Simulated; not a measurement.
# A breaking trace: 1-atom Pt bridge, between Pt (111) faces with pyramids, part 7 of 7

When does the contact break, and what does it conduct before?

DFT PBE, plane waves, PAW; relaxation of a junction, electrodes held but for their tips (the session's first sound run).

So far, conductance of the junction (G₀): step 3 (transmission between the leads, displacement 0 Å) 2.03; step 9 (displacement 0.9 Å) 0.241; step 11 (displacement 1.2 Å) 0.109; step 13 (displacement 1.5 Å) 0.0500; step 15 (displacement 1.9 Å) 0.0185.

**18. Transmission, box 27.8 Å, displacement 2.4 Å**

This step: DFT PBE, plane waves, PAW; transmission of a junction between electrodes.

The transmission is computed for this geometry in the same way.

The input, input.yaml:

```yaml
crystal:
  lattice:
    - [8.4216417639, 0.0, 0.0]
    - [4.210820882, 7.2933557091, 0.0]
    - [0.0, 0.0, 27.7608188969]
  atoms:
    - { symbol: Pt, position: [0.722222222, 0.722222222, 0.0] }
    - { symbol: Pt, position: [0.722222222, 0.055555556, 0.0] }
    - { symbol: Pt, position: [0.722222222, 0.388888889, 0.0] }
    - { symbol: Pt, position: [0.055555556, 0.722222222, 0.0] }
    - { symbol: Pt, position: [0.055555556, 0.055555556, 0.0] }
    - { symbol: Pt, position: [0.055555556, 0.388888889, 0.0] }
    - { symbol: Pt, position: [0.388888889, 0.722222222, 0.0] }
    - { symbol: Pt, position: [0.388888889, 0.055555556, 0.0] }
    - { symbol: Pt, position: [0.388888889, 0.388888889, 0.0] }
    - { symbol: Pt, position: [0.833333334, 0.833333333, 0.082565307] }
    - { symbol: Pt, position: [0.833333333, 0.166666667, 0.082565307] }
    - { symbol: Pt, position: [0.833333333, 0.5, 0.082565307] }
    - { symbol: Pt, position: [0.166666667, 0.833333333, 0.082565307] }
    - { symbol: Pt, position: [0.166666667, 0.166666667, 0.082565307] }
    - { symbol: Pt, position: [0.166666667, 0.5, 0.082565307] }
    - { symbol: Pt, position: [0.5, 0.833333333, 0.082565307] }
    - { symbol: Pt, position: [0.5, 0.166666667, 0.082565307] }
    - { symbol: Pt, position: [0.5, 0.5, 0.082565307] }
    - { symbol: Pt, position: [0.944444444, 0.944444444, 0.165130616] }
    - { symbol: Pt, position: [0.944444444, 0.277777778, 0.165130616] }
    - { symbol: Pt, position: [0.944444444, 0.611111111, 0.165130616] }
    - { symbol: Pt, position: [0.277777778, 0.944444444, 0.165130616] }
    - { symbol: Pt, position: [0.277777778, 0.277777778, 0.165130616] }
    - { symbol: Pt, position: [0.277777778, 0.611111111, 0.165130616] }
    - { symbol: Pt, position: [0.611111111, 0.944444444, 0.165130616] }
    - { symbol: Pt, position: [0.611111111, 0.277777778, 0.165130616] }
    - { symbol: Pt, position: [0.611111111, 0.611111111, 0.165130616] }
    - { symbol: Pt, position: [0.3917614312, 0.3917673194, 0.242055109] }
    - { symbol: Pt, position: [0.7164535393, 0.3917792987, 0.2420576221] }
    - { symbol: Pt, position: [0.3917840928, 0.7164379286, 0.2420597815] }
    - { symbol: Pt, position: [0.4999975008, 0.4999533819, 0.3148038612] }
    - { symbol: Pt, position: [0.4999845621, 0.4997374691, 0.3992004619] }
    - { symbol: Pt, position: [0.5000005325, 0.5000047631, 0.6042500855] }
    - { symbol: Pt, position: [0.6115546166, 0.6115529866, 0.6760380965] }
    - { symbol: Pt, position: [0.2768945783, 0.6115507565, 0.676037785] }
    - { symbol: Pt, position: [0.6115507791, 0.2768961395, 0.6760375504] }
    - { symbol: Pt, position: [0.388888889, 0.388888889, 0.752304075] }
    - { symbol: Pt, position: [0.388888889, 0.722222222, 0.752304075] }
    - { symbol: Pt, position: [0.388888889, 0.055555556, 0.752304075] }
    - { symbol: Pt, position: [0.722222222, 0.388888889, 0.752304075] }
    - { symbol: Pt, position: [0.722222222, 0.722222222, 0.752304075] }
    - { symbol: Pt, position: [0.722222222, 0.055555556, 0.752304075] }
    - { symbol: Pt, position: [0.055555556, 0.388888889, 0.752304075] }
    - { symbol: Pt, position: [0.055555556, 0.722222222, 0.752304075] }
    - { symbol: Pt, position: [0.055555556, 0.055555556, 0.752304075] }
    - { symbol: Pt, position: [0.5, 0.5, 0.834869384] }
    - { symbol: Pt, position: [0.5, 0.833333333, 0.834869384] }
    - { symbol: Pt, position: [0.5, 0.166666667, 0.834869384] }
    - { symbol: Pt, position: [0.833333333, 0.5, 0.834869384] }
    - { symbol: Pt, position: [0.833333334, 0.833333333, 0.834869384] }
    - { symbol: Pt, position: [0.833333333, 0.166666667, 0.834869384] }
    - { symbol: Pt, position: [0.166666667, 0.5, 0.834869384] }
    - { symbol: Pt, position: [0.166666667, 0.833333333, 0.834869384] }
    - { symbol: Pt, position: [0.166666667, 0.166666667, 0.834869384] }
    - { symbol: Pt, position: [0.611111111, 0.611111111, 0.917434693] }
    - { symbol: Pt, position: [0.611111111, 0.944444444, 0.917434693] }
    - { symbol: Pt, position: [0.611111111, 0.277777778, 0.917434693] }
    - { symbol: Pt, position: [0.944444444, 0.611111111, 0.917434693] }
    - { symbol: Pt, position: [0.944444444, 0.944444444, 0.917434693] }
    - { symbol: Pt, position: [0.944444444, 0.277777778, 0.917434693] }
    - { symbol: Pt, position: [0.277777778, 0.611111111, 0.917434693] }
    - { symbol: Pt, position: [0.277777778, 0.944444444, 0.917434693] }
    - { symbol: Pt, position: [0.277777778, 0.277777778, 0.917434693] }
kpoints:
  mp_grid: { grid: [4, 4, 1] }
scf:
  occupations: { method: fermi_dirac, width: 0.1 }
hamiltonian:
  xc: pbe
output:
  transmission:
    leads: [[54, 0]]
    e_range: [-0.42, 0.42]
    de: 0.035
    kmesh: [4, 4]
  write_potential: true
  write_density: true
  volumetric_format: npy
```

Started as:

```
$ dft run input.yaml --threads 16 --pin off --max-ram 61440MiB --backend cuda --events-out ev --progress --plain --runs-dir out --max-vram 78GiB
```

Numbers of over 12 decimals in the logs are rounded to 6 here.

The log of the run:

```text
[...]
Crystal: 63 atoms, lattice volume = 1705.126 Å³
Basis set: ecut = 420 eV, 33267 PW (Γ)
Bands: 681, of which v1, the nominal top of the filled ones, is band 567 counted from 1 (566 counted from 0)
Symmetry: 1 space group operations
[...]
k-points: 10 of 16 (time reversal used)
[...]
transmission: 470 of 470 steps passed
[...]
SCF converged after 14 iterations
[...]
--- Transmission ---
  basis      : 547 plane waves across, 47 finite elements along
  points     : 10, standing for a mesh of 4 x 4
  on the GPU : 10 of these points
[...]
filled         : 25.7 meV over the level at which it is neutral
    channels       : 1.606250e1 a spin
[...]
junction   : crystal 0 to crystal 0, -0.45 to 25.02 Å
    transmission   : 5.257484e-3 a spin
[...]
resistance     : 1.3828e0 Ω µm² beyond half of each lead's own
```

The job ended after 4.1 min (1 × NVIDIA GB200 with 16 threads of Arm Neoverse V2, shared host; peak memory 8.7 GiB).

Table of transmission, one spin by energy, zero at the Fermi level:

```
energy (eV)  transmission, one spin
     -0.420                 0.00430
     -0.315                 0.00617
     -0.245                  0.0280
     -0.140                 0.00560
     -0.035                 0.00494
      0.000                 0.00526
      0.035                 0.00685
      0.140                 0.00915
      0.245                  0.0103
      0.315                  0.0116
      0.420                  0.0127
```

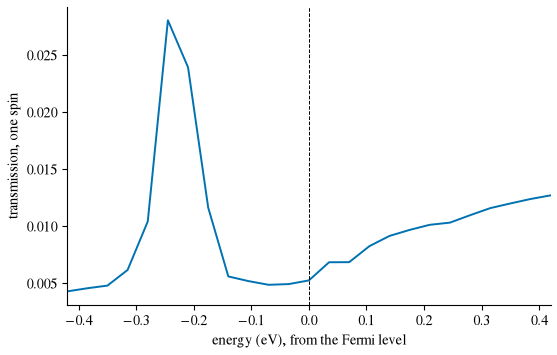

Transmission, one spin against energy.

The conductance is 0.00573 G₀. The conductance is 0.31 times that of the last run that gave one. The lead's Hamiltonian steps by 64.6 meV, which the program calls too much for a lead. The largest term of the program's error estimate is 304 %, from band edges of the leads and from resonances.

**19. The series together**

Times are for 1 × NVIDIA GB200 with 16 threads of Arm Neoverse V2, shared host. The series side by side:

```
no.  displacement (Å)  conductance at 300 K (G₀)     time  memory (GiB)
  1                 0                      2.028  4.1 min           8.7
  2               0.3                      2.036  4.6 min           8.6
  3               0.6                     0.5530  4.3 min           8.7
  4               0.9                     0.2413  4.9 min           8.9
  5               1.2                     0.1088  4.8 min           8.5
  6               1.5                    0.04998    4 min           8.7
  7               1.9                    0.01854    4 min           9.1
  8               2.4                   0.005731  4.1 min           8.7
```

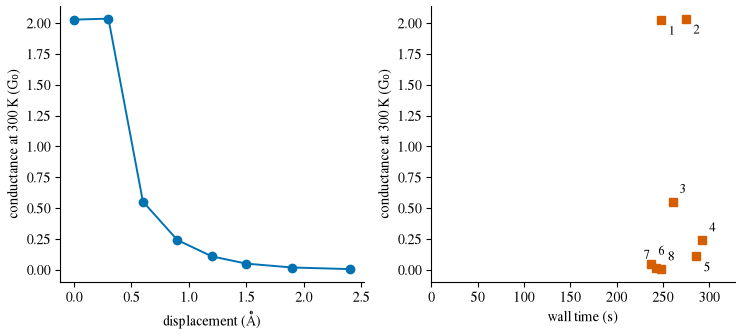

The series as plots; the last panel sets the first result against cost, with the runs numbered as in the table.

The runs together. The transmission by energy, zero at the Fermi level:

```
energy (eV)     0   0.3    0.9     1.2     1.9      2.4
     -0.420  1.44  1.29  0.182  0.0844  0.0147  0.00430
     -0.315  1.98  1.91  0.203   0.102    0.02  0.00617
     -0.280  2.19  1.93  0.268   0.148  0.0326   0.0104
     -0.210  2.01  2.29  0.509   0.293  0.0705   0.0239
     -0.105  2.03  2.37  0.191  0.0896  0.0167  0.00520
     -0.035  2.22  2.30  0.201  0.0899  0.0159  0.00494
      0.000  2.14  2.00  0.215  0.0964  0.0171  0.00526
      0.105  1.73  1.99  0.338   0.153  0.0270  0.00826
      0.210  2.16  2.17  0.340   0.165  0.0320   0.0101
      0.315  1.50  1.33  0.327   0.170  0.0355   0.0116
      0.420  1.23  1.14  0.327   0.175  0.0381   0.0127
```

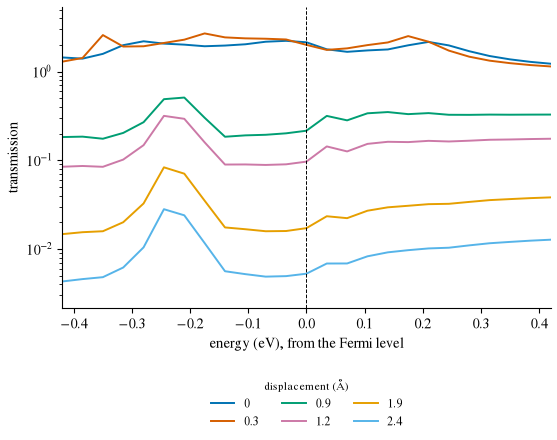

Transmission, plotted against energy.

**20. Summary of results**

* conductance at 0 Å: 2.03 G₀
* conductance at 0.3 Å: 2.04 G₀
* conductance at 0.6 Å: 0.553 G₀
* conductance at 0.9 Å: 0.241 G₀
* conductance at 1.2 Å: 0.109 G₀
* conductance at 1.5 Å: 0.0500 G₀
* conductance at 1.9 Å: 0.0185 G₀
* conductance at 2.4 Å: 0.00573 G₀
* largest mean force between two steps, from the relaxed energies: 3.21 nN

**Reading.** Along the trace the conductance goes from 2.03 G₀ to 0.00573 G₀. The mean force, from the relaxations' energies at zero smearing, peaks at 3.21 nN between 0 and 0.3 Å and falls to 0.02 nN by the last step, so the contact gives way after its peak and the current then tunnels. From the first step to the last, the distance that grows most is that between a tip atom and the bridge, from 2.58 to 5.69 Å. The largest force falls in the first interval, so the trace may begin past the contact's plateau. Only 9 atoms are free. On the relaxations' thin mesh such forces are good to some tenths of a nN. Each step is relaxed from the one before without thermal motion; a real trace also samples thermal rearrangements. Transport is coherent and elastic here: the atoms are frozen, so scattering by vibrations plays no part. The free region is short: held atoms still bear up to 1.2 eV/Å after a relaxation. Spin-orbit coupling is left out, which matters for the bands of heavy atoms. In 8 runs the program finds the step of the lead's Hamiltonian too large, so longer leads may change the transmission. One term of the program's error estimate for a conductance, of a junction or of the perfect wire, exceeds 1000 % in this session. A junction with open d shells ran without spin, and none was tried there; atoms at the junction may want a moment.

[Logs are printed without paths, hosts, clocks, repeated set-up lines and the standing remarks that a program may print on its own settings, such as how far it seeks lower states.]

[Hosts, paths, dates, database ids (printed as entryN), source tags and the programs' standing remarks are cut or masked in the printed files.]
